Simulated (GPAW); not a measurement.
# Monolayer GaN: density minus free atoms

Monolayer GaN, with a = 3.266 Å in the plane. Plotted is the PBE density from GPAW (a 600 eV cutoff and 9 × 9 × 1 k-points) minus the superposed densities of free spherical atoms, in a plane that holds the shortest Ga–N distance. The geometry is the one relaxed with PBE. Orange marks more electrons than in the free atoms, purple fewer; grey discs hide the 0.65 Å about each nucleus in or near the plane.

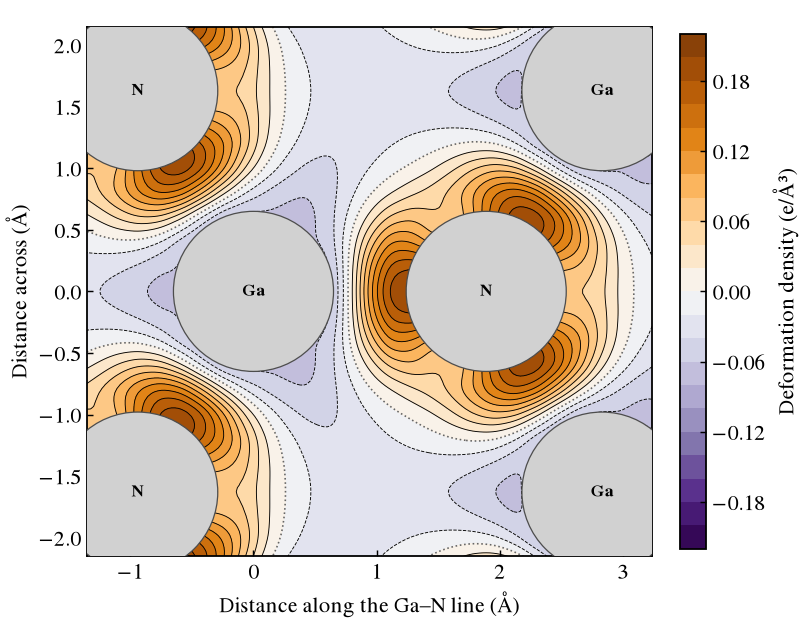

Ga and N are 1.89 Å apart. Halfway between them the deformation density is 0.117 e/Å³. Such a ridge between two nuclei is what a covalent bond looks like: electrons are shared there. Summed over the region nearest to each atom, the charges are N −0.50 e and Ga +0.50 e (positive: electrons lost).

Values given without a source come from calculations.

Measured cost: 7.5 s on 4 MPI ranks of Arm Neoverse N1, shared host (GPAW, SCF and density, PBE, GaN, 2 atoms, k-mesh 9×9×1, cutoff 600 eV).
